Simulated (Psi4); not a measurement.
# Energy and gradient calculation of BH₂O

System: BH₂O, multiplicity 2, SMILES B[O].
Method: PBE0/6-31G*, UKS (Psi4 1.11).

The geometry comes from this level: PBE0-D4/def2-TZVP.

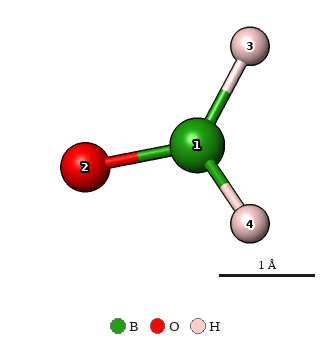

**Figure 1.** The structure (ball-and-stick view, seen at a tilt; atoms are numbered from 1 in the order of the input). Bond lengths as drawn: B–H 1.21 Å and B–O 1.28 Å.

**Input file (job.json)**
```
{
  "schema_name": "qcschema_input",
  "schema_version": 1,
  "molecule": {
    "schema_name": "qcschema_molecule",
    "schema_version": 2,
    "symbols": ["B", "O", "H", "H"],
    "geometry": [-0.0020787, -0.01946418, -0.02853486, 1.9375362, -0.64401866, 1.27915561, -1.98912572, -1.11059204, 0.28648248, 0.15854802, 1.6601244, -1.5752757],
    "molecular_charge": 0,
    "molecular_multiplicity": 2,
    "fix_symmetry": "c1",
    "fix_com": true,
    "fix_orientation": true
  },
  "driver": "gradient",
  "model": {
    "method": "pbe0",
    "basis": "6-31G*"
  },
  "keywords": {
    "reference": "uks",
    "puream": true,
    "e_convergence": 1e-09,
    "d_convergence": 1e-08,
    "scf_type": "pk",
    "dft_radial_points": 99,
    "dft_spherical_points": 590,
    "maxiter": 200,
    "scf_properties": ["WIBERG_LOWDIN_INDICES", "QUADRUPOLE", "LOWDIN_CHARGES"]
  }
}
```

Machine: 1 thread of Intel Xeon (Granite Rapids), 64 GiB of memory available, shared host.

Launch command:
```bash
psi4 --qcschema job.json -n 1 --memory 1600MB
```

**Log**
```
Psi4 1.11 release

gradient() will perform analytic gradient computation.

   => Loading Basis Set <=

    Name: 6-31G*
    Role: ORBITAL
    Keyword: BASIS

         ---------------------------------------------------------
                                   SCF
                              UKS Reference
                        1 Threads,   1525 MiB Core
         ---------------------------------------------------------

  ==> Geometry <==

    Molecular point group: c1
    Full point group: C1

    Geometry (in Bohr), charge = 0, multiplicity = 2:

       Center              X                  Y                   Z               Mass
    ------------   -----------------  -----------------  -----------------  -----------------
         B           -0.002078700000    -0.019464180000    -0.028534860000    11.009305360000
         O            1.937536200000    -0.644018660000     1.279155610000    15.994914619570
         H           -1.989125720000    -1.110592040000     0.286482480000     1.007825032230
         H            0.158548020000     1.660124400000    -1.575275700000     1.007825032230

  Running in c1 symmetry.

  Rotational constants: A =      7.56697  B =      0.63009  C =      0.58183 [cm^-1]
  Rotational constants: A = 226851.99000  B =  18889.47590  C =  17442.94168 [MHz]
  Nuclear repulsion =   25.066185928783817

  Charge       = 0
  Multiplicity = 2
  Electrons    = 15
  Nalpha       = 8
  Nbeta        = 7

  ==> Algorithm <==

  SCF Algorithm Type is PK.
  DIIS enabled.
  MOM disabled.
  Fractional occupation disabled.
  Guess Type is SAD.
  Energy threshold   = 1.00e-09
  Density threshold  = 1.00e-08
  Integral threshold = 1.00e-12

  ==> Primary Basis <==

  Basis Set: 6-31G*
    Blend: 6-31G*
    Number of shells: 16
    Number of basis functions: 32
    Number of Cartesian functions: 34
    Spherical Harmonics?: true
    Max angular momentum: 2

  ==> DFT Potential <==

   => LibXC <=

    Version 7.1.2

   => Composite Functional: PBE0 <=

    PBE0 Hyb-GGA Exchange-Correlation Functional

    Deriv               =              1
    GGA                 =           TRUE
    Meta                =          FALSE

    Exchange Hybrid     =           TRUE
    MP2 Hybrid          =          FALSE

   => Exchange Functionals <=

    0.7500   Perdew, Burke & Ernzerhof

   => Exact (HF) Exchange <=

    0.2500               HF

   => Correlation Functionals <=

    1.0000   Perdew, Burke & Ernzerhof

   => LibXC Density Thresholds  <==

    XC_HYB_GGA_XC_PBEH:  1.00E-15

   => Molecular Quadrature <=

    Radial Scheme          =       TREUTLER
    Pruning Scheme         =           NONE
    Nuclear Scheme         =       TREUTLER

    Blocking Scheme        =         OCTREE
    BS radius alpha        =              1
    Pruning alpha          =              1
    Radial Points          =             99
    Spherical Points       =            590
    Total Points           =         223067
    Total Blocks           =           1669
    Max Points             =            256
    Max Functions          =             32
    Weights Tolerance      =       1.00E-15

  ==> Integral Setup <==

  Using in-core PK algorithm.
   Calculation information:
      Number of atoms:                   4
      Number of AO shells:              16
      Number of primitives:             38
      Number of atomic orbitals:        34
      Number of basis functions:        32

      Integral cutoff                 1.00e-12
      Number of threads:                 1

  Performing in-core PK
  Using 279312 doubles for integral storage.
  We computed 9316 shell quartets total.
  Whereas there are 9316 unique shell quartets.

  ==> DiskJK: Disk-Based J/K Matrices <==

    J tasked:                  Yes
    K tasked:                  Yes
    wK tasked:                  No
    Memory [MiB]:              943
    Schwarz Cutoff:          1E-12

  Cached 100.0% of DFT collocation blocks in 0.196 [GiB].

  Minimum eigenvalue in the overlap matrix is 2.2186957056E-02.
  Reciprocal condition number of the overlap matrix is 5.8449567228E-03.
    Using symmetric orthogonalization.

  ==> Pre-Iterations <==

  SCF Guess: Superposition of Atomic Densities via on-the-fly atomic UHF (no occupation information).

   -------------------------
    Irrep   Nso     Nmo
   -------------------------
     A         32      32
   -------------------------
    Total      32      32
   -------------------------

  ==> Iterations <==

                        Total Energy        Delta E     RMS |[F,P]|

   @UKS iter SAD:  -100.51261570526026   -1.00513e+02   0.00000e+00
   @UKS iter   1:  -100.99182723319728   -4.79212e-01   1.57758e-02 ADIIS/DIIS
   @UKS iter   2:  -100.60564915663878    3.86178e-01   3.28555e-02 ADIIS/DIIS
   @UKS iter   3:  -101.11258700727878   -5.06938e-01   3.06591e-03 ADIIS/DIIS
   @UKS iter   4:  -101.11729314316925   -4.70614e-03   1.36388e-03 ADIIS/DIIS
   @UKS iter   5:  -101.11842418493843   -1.13104e-03   4.71691e-04 ADIIS/DIIS
   @UKS iter   6:  -101.11861882444195   -1.94640e-04   5.64004e-05 DIIS
   @UKS iter   7:  -101.11862352978696   -4.70535e-06   1.66296e-05 DIIS
   @UKS iter   8:  -101.11862412104615   -5.91259e-07   5.47793e-06 DIIS
   @UKS iter   9:  -101.11862415023758   -2.91914e-08   1.24266e-06 DIIS
   @UKS iter  10:  -101.11862415220257   -1.96499e-09   2.94337e-07 DIIS
   @UKS iter  11:  -101.11862415237259   -1.70019e-10   8.89928e-08 DIIS
   @UKS iter  12:  -101.11862415238252   -9.93339e-12   1.13328e-08 DIIS
   @UKS iter  13:  -101.11862415238271   -1.84741e-13   7.33807e-10 DIIS
  Energy and wave function converged.

  ==> Post-Iterations <==

   Electrons on quadrature grid:
      Nalpha   =    7.9999999855 ; deviation = -1.449e-08
      Nbeta    =    6.9999999692 ; deviation = -3.082e-08
      Ntotal   =   14.9999999547 ; deviation = -4.532e-08

   @Spin Contamination Metric:   8.451527290E-03
   @S^2 Expected:                7.500000000E-01
   @S^2 Observed:                7.584515273E-01
   @S   Expected:                5.000000000E-01
   @S   Observed:                5.000000000E-01

    Orbital Energies [Eh]
    ---------------------

    Alpha Occupied:

       1A    -19.288273     2A     -6.801161     3A     -1.058388
       4A     -0.529721     5A     -0.482879     6A     -0.438279
       7A     -0.400537     8A     -0.334769

    Alpha Virtual:

       9A      0.003121    10A      0.153626    11A      0.172879
      12A      0.248570    13A      0.406675    14A      0.441839
      15A      0.447330    16A      0.674692    17A      0.862784
      18A      0.865215    19A      0.907693    20A      0.962198
      21A      1.060345    22A      1.202579    23A      1.297676
      24A      1.425403    25A      1.521849    26A      1.624730
      27A      1.812904    28A      1.854926    29A      1.964742
      30A      2.336495    31A      2.374506    32A      2.891953

    Beta Occupied:

       1A    -19.266197     2A     -6.803111     3A     -1.000681
       4A     -0.508196     5A     -0.415406     6A     -0.405038
       7A     -0.378908

    Beta Virtual:

       8A     -0.156145     9A      0.004398    10A      0.162638
      11A      0.181249    12A      0.274660    13A      0.413988
      14A      0.437518    15A      0.451401    16A      0.680425
      17A      0.877143    18A      0.886532    19A      0.923314
      20A      0.978202    21A      1.133506    22A      1.201392
      23A      1.295188    24A      1.450081    25A      1.535604
      26A      1.652849    27A      1.864000    28A      1.888362
      29A      1.986922    30A      2.341401    31A      2.410386
      32A      2.909521

    Final Occupation by Irrep:
              A
    DOCC [     7 ]
    SOCC [     1 ]
    NA   [     8 ]
    NB   [     7 ]

  @UKS Final Energy:  -101.11862415238271

   => Energetics <=

    Nuclear Repulsion Energy =             25.0661859287838169
    One-Electron Energy =                -187.0943396199562585
    Two-Electron Energy =                  70.9361394896667576
    DFT Exchange-Correlation Energy =     -10.0266099508770328
    Empirical Dispersion Energy =           0.0000000000000000
    VV10 Nonlocal Energy =                  0.0000000000000000
    Total Energy =                       -101.1186241523827078

  UHF NO Occupations:
  HONO-2 :    6  A 1.9988720
  HONO-1 :    7  A 1.9979532
  HONO-0 :    8  A 1.0000000
  LUNO+0 :    9  A 0.0020468
  LUNO+1 :   10  A 0.0011280
  LUNO+2 :   11  A 0.0005568
  LUNO+3 :   12  A 0.0004078

Computation Completed

Properties will be evaluated at   0.000000,   0.000000,   0.000000 [a0]

Properties computed using the SCF density matrix

 Multipole Moments:

 ------------------------------------------------------------------------------------
     Multipole            Electronic (a.u.)      Nuclear  (a.u.)        Total (a.u.)
 ------------------------------------------------------------------------------------

 L = 1.  Multiply by 2.5417464519 to convert [e a0] to [Debye]
 Dipole X            :        -14.0641006           13.6593184           -0.4047822
 Dipole Y            :          4.8302554           -4.6999378            0.1303176
 Dipole Z            :         -9.0746603            8.8017774           -0.2728830
 Magnitude           :                                                    0.5052687

 L = 2.  Multiply by 1.3450342976 to convert [e a0^2] to [Debye ang]
 Quadrupole XX       :        -43.8780149           34.0141524           -9.8638625
 Quadrupole XY       :          7.9233223           -7.5099568            0.4133655
 Quadrupole XZ       :        -19.8174128           19.0079725           -0.8094404
 Quadrupole YY       :        -16.0952130            7.3094022           -8.7858107
 Quadrupole YZ       :          9.7656911           -9.5209424            0.2447486
 Quadrupole ZZ       :        -24.8573206           15.6575495           -9.1997711
 Traceless XX        :        -15.6011654           15.0204510           -0.5807144
 Traceless YY        :         12.1816365          -11.6842992            0.4973374
 Traceless ZZ        :          3.4195289           -3.3361519            0.0833770

 ------------------------------------------------------------------------------------
  Lowdin Charges: (a.u.)
   Center  Symbol    Alpha    Beta     Spin     Total
       1     B     2.59196  2.63148 -0.03952 -0.22345
       2     O     4.35718  3.58061  0.77658  0.06221
       3     H     0.52541  0.39398  0.13143  0.08062
       4     H     0.52544  0.39394  0.13150  0.08062

  Total alpha =  8.00000, Total beta =  7.00000, Total charge = -0.00000

  Wiberg Bond Indices using Orthogonal Lowdin Orbitals:

  Total Bond Index:
  Irrep: 1 Size: 4 x 4

                 1                   2                   3                   4

    1     0.00000000000000     2.10953056806582     0.87536951236446     0.87530914450769
    2     2.10953056806582     0.00000000000000     0.09174806029269     0.09178503729971
    3     0.87536951236446     0.09174806029269     0.00000000000000     0.02280362439232
    4     0.87530914450769     0.09178503729971     0.02280362439232     0.00000000000000

  Alpha Contribution:
  Irrep: 1 Size: 4 x 4

                 1                   2                   3                   4

    1     0.00000000000000     0.98828569245024     0.48027379994822     0.48026555584240
    2     0.98828569245024     0.00000000000000     0.02076936026358     0.02077265367298
    3     0.48027379994822     0.02076936026358     0.00000000000000     0.00565076849278
    4     0.48026555584240     0.02077265367298     0.00565076849278     0.00000000000000

  Beta Contribution:
  Irrep: 1 Size: 4 x 4

                 1                   2                   3                   4

    1     0.00000000000000     1.12124487561558     0.39509571241624     0.39504358866528
    2     1.12124487561558     0.00000000000000     0.07097870002911     0.07101238362672
    3     0.39509571241624     0.07097870002911     0.00000000000000     0.01715285589955
    4     0.39504358866528     0.07101238362672     0.01715285589955     0.00000000000000

  Atomic Valences:

 #  #
 Irrep: 1
      1:    3.860209224937964
      2:    2.293063665658215
      3:    0.989921197049474
      4:    0.989897806199716

	total time  =          4 seconds =       0.07 minutes

         ------------------------------------------------------------
                                   SCF GRAD
         ------------------------------------------------------------

  ==> Geometry <==

    Molecular point group: c1
    Full point group: C1

    Geometry (in Bohr), charge = 0, multiplicity = 2:

       Center              X                  Y                   Z               Mass
    ------------   -----------------  -----------------  -----------------  -----------------
         B           -0.002078700000    -0.019464180000    -0.028534860000    11.009305360000
         O            1.937536200000    -0.644018660000     1.279155610000    15.994914619570
         H           -1.989125720000    -1.110592040000     0.286482480000     1.007825032230
         H            0.158548020000     1.660124400000    -1.575275700000     1.007825032230

  Nuclear repulsion =   25.066185928783817

  ==> Basis Set <==

  Basis Set: 6-31G*
    Blend: 6-31G*
    Number of shells: 16
    Number of basis functions: 32
    Number of Cartesian functions: 34
    Spherical Harmonics?: true
    Max angular momentum: 2

  ==> DirectJKGrad: Integral-Direct SCF Gradients <==

    Gradient:                    1
    J tasked:                  Yes
    K tasked:                  Yes
    wK tasked:                  No
    Integrals threads:           1
    Schwarz Cutoff:          1E-12

  ==> DFT Potential <==

   => LibXC <=

    Version 7.1.2

   => Composite Functional: PBE0 <=

    PBE0 Hyb-GGA Exchange-Correlation Functional

    Deriv               =              1
    GGA                 =           TRUE
    Meta                =          FALSE

    Exchange Hybrid     =           TRUE
    MP2 Hybrid          =          FALSE

   => Exchange Functionals <=

    0.7500   Perdew, Burke & Ernzerhof

   => Exact (HF) Exchange <=

    0.2500               HF

   => Correlation Functionals <=

    1.0000   Perdew, Burke & Ernzerhof

   => LibXC Density Thresholds  <==

    XC_HYB_GGA_XC_PBEH:  1.00E-15

   => Molecular Quadrature <=

    Radial Scheme          =       TREUTLER
    Pruning Scheme         =           NONE
    Nuclear Scheme         =       TREUTLER

    Blocking Scheme        =         OCTREE
    BS radius alpha        =              1
    Pruning alpha          =              1
    Radial Points          =             99
    Spherical Points       =            590
    Total Points           =         223067
    Total Blocks           =           1669
    Max Points             =            256
    Max Functions          =             32
    Weights Tolerance      =       1.00E-15

  -Total Gradient:
     Atom            X                  Y                   Z
    ------   -----------------  -----------------  -----------------
       1        0.004088553102    -0.001353377053     0.002792067517
       2       -0.004445436395     0.001432278548    -0.002998034614
       3        0.000391640513     0.000221121687    -0.000067994635
       4       -0.000034878745    -0.000299984192     0.000273879946

	total time  =          1 seconds =       0.02 minutes

    Psi4 run time: 0:00:05.29
```

**File result.json**
```
{
 "driver": "gradient",
 "model": {
  "method": "pbe0",
  "basis": "6-31G*"
 },
 "success": true,
 "return_result": [0.00408855310188333, -0.0013533770526875863, 0.002792067516583535, -0.004445436395136226, 0.001432278547738211, -0.002998034614061895, 0.00039164051277720824, 0.0002211216872595595, -6.799463514024773e-05, -3.4878745108917614e-05, -0.0002999841924532787, 0.00027387994616043243],
 "properties": {
  "calcinfo_nbasis": 32,
  "calcinfo_nmo": 32,
  "calcinfo_nalpha": 8,
  "calcinfo_nbeta": 7,
  "calcinfo_natom": 4,
  "nuclear_repulsion_energy": 25.066185928783817,
  "return_energy": -101.11862415238271,
  "return_gradient": [0.00408855310188333, -0.0013533770526875863, 0.002792067516583535, -0.004445436395136226, 0.001432278547738211, -0.002998034614061895, 0.00039164051277720824, 0.0002211216872595595, -6.799463514024773e-05, -3.4878745108917614e-05, -0.0002999841924532787, 0.00027387994616043243],
  "scf_one_electron_energy": -187.09433961995626,
  "scf_two_electron_energy": 70.93613948966676,
  "scf_xc_energy": -10.026609950877033,
  "scf_dipole_moment": [-0.4047822452162748, 0.13031759845420066, -0.2728829598756448],
  "scf_total_energy": -101.11862415238271,
  "scf_total_gradient": [0.00408855310188333, -0.0013533770526875863, 0.002792067516583535, -0.004445436395136226, 0.001432278547738211, -0.002998034614061895, 0.00039164051277720824, 0.0002211216872595595, -6.799463514024773e-05, -3.4878745108917614e-05, -0.0002999841924532787, 0.00027387994616043243],
  "scf_iterations": 13
 }
}
```

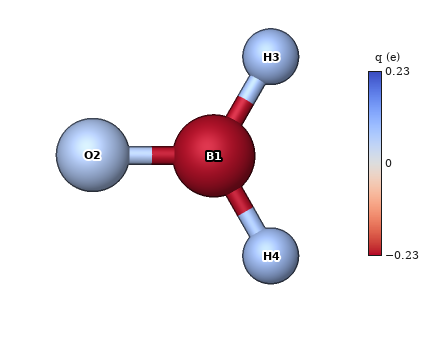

**Figure 2.** Löwdin charges, as the colour of each atom (ball-and-stick view, seen on its broad side; atoms are numbered from 1 in the order of the input). By element: B −0.22, O +0.06 and H +0.08 e.

**Results in brief**

| quantity | value |
| --- | --- |
| outcome | converged |
| total energy | −101.118624 hartree |
| basis functions | 32 |
| largest force | 0.285 eV/Å |
| ⟨S²⟩ | 0.758 |
| dipole moment | 1.28 D |
| wall time | 6.3 s |
| peak memory | 0.43 GiB |
